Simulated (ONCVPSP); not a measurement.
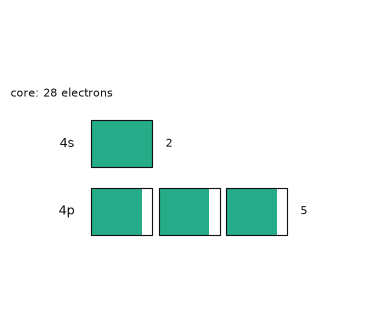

**Figure 1.** The valence shells of the reference configuration: a box for each of the 2l + 1 orbitals, shaded by the share of the shell that is filled, with the electron count at the right.

**Run report: Br, pseudopotential generation**

System: bromine (Br, Z = 35), core [Ar] 3d10, reference valence 4s2 4p5, valence charge 7.
Method: ONCV potential, LDA (Perdew-Wang 92), scalar-relativistic, made with ONCVPSP 4.0.1.

What the run reported:

- outcome: ended with an error
- hardware: 1 CPU thread, shared host
- wall time: 0.67 s

Diagnosis:

The generator stopped with the message “optimize: ERROR ps0norm > uunorm, code will stop”. In words: the continuity conditions at rc already need more norm inside rc than the all-electron wave has, so norm conservation cannot be met. It was at work on the s channel when it stopped.

Input file:
```
# ATOM AND REFERENCE CONFIGURATION
# atsym  z   nc   nv     iexc    psfile
  Br 35.00    6    2  -001012      upf
#
#   n    l    f
    1    0    2.00
    2    0    2.00
    2    1    6.00
    3    0    2.00
    3    1    6.00
    3    2   10.00
    4    0    2.00
    4    1    5.00
#
# PSEUDOPOTENTIAL AND OPTIMIZATION
# lmax
    1
#
#   l,   rc,      ep,       ncon, nbas, qcut
    0    1.05    0.00    5   10    7.90
    1    1.80    0.00    4    9    4.60
#
# LOCAL POTENTIAL
# lloc, lpopt,  rc(5),   dvloc0
    4    5    0.85    0.00
#
# VANDERBILT-KLEINMAN-BYLANDER PROJECTORs
# l, nproj, debl
    0    3    0.70
    1    2    3.70
#
# MODEL CORE CHARGE
# icmod, fcfact, rcfact
    0    0.00    0.00
#
# LOG DERIVATIVE ANALYSIS
# epsh1, epsh2, depsh
   -2.00    5.00    0.02
#
# OUTPUT GRID
# rlmax, drl
    6.00    0.01
#
# TEST CONFIGURATIONS
# ncnf
    4
# nvcnf
#   n    l    f
    2
    4    0    2.00
    4    1    4.00
#
    2
    4    0    2.00
    4    1    3.00
#
    2
    4    0    2.00
    4    1    2.00
#
    2
    4    0    1.00
    4    1    6.00
#
```

Launched with:
```bash
oncvpsp.x < Br.dat > Br.out
```

Log (extracts):
```
ONCVPSP  (Optimized Norm-Conservinng Vanderbilt PSeudopotential)
scalar-relativistic version 4.0.1

#   n    l    f        energy (Ha)
    1    0    2.00    -4.8861623E+02
    2    0    2.00    -6.3596222E+01
    2    1    6.00    -5.6147416E+01
    3    0    2.00    -8.7166957E+00
    3    1    6.00    -6.3652385E+00
    3    2   10.00    -2.4621334E+00
    4    0    2.00    -7.4674844E-01
    4    1    5.00    -2.9408599E-01

Reference configufation results
  iterations    24
  all-electron total energy (Ha)   -2.60311556D+03

Begin loop to  construct optimized pseudo wave functions
and semi-local pseudopoentials for all angular momenta

WARNING wellstate: negative energy specified for n= 5 l=  0
WARNING scattering state with energy  0.25000000
WARNING will be used for the first projector

   Wellstate for l =  0  n =  5
     eigenvalue =   0.2500
     asymptotic potential =   0.7500
     half-point radius =  5.1182

   Wellstate for l =  0  n =  6
     eigenvalue =   0.9500
     asymptotic potential =   1.4500
     half-point radius =  5.3608

Calculating optimized projector #   1

 for l=   0

    Fraction of norm inside rc  0.125783
    Optimizing pswf for qcut=   7.90 a_B^-1,  ecut=  31.18 Ha

optimize: ERROR ps0norm > uunorm, code will stop
```

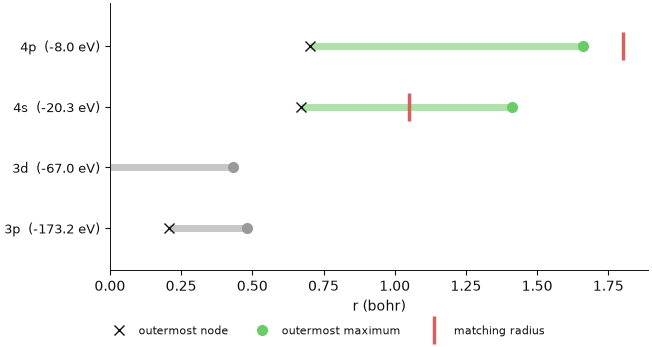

**Figure 2.** Outer shells of the all-electron reference atom: each bar runs from the outermost node (or the nucleus) to the outermost maximum of u(r); the tick is the radius chosen for the pseudo-wave. Shells without a tick have no pseudo-wave of their own. Levels, nodes and maxima are from ld1.x, scalar-relativistic.

- Radii against the shells: 4s: 1.05 bohr, between node and maximum; 4p: 1.80 bohr, outside the maximum.
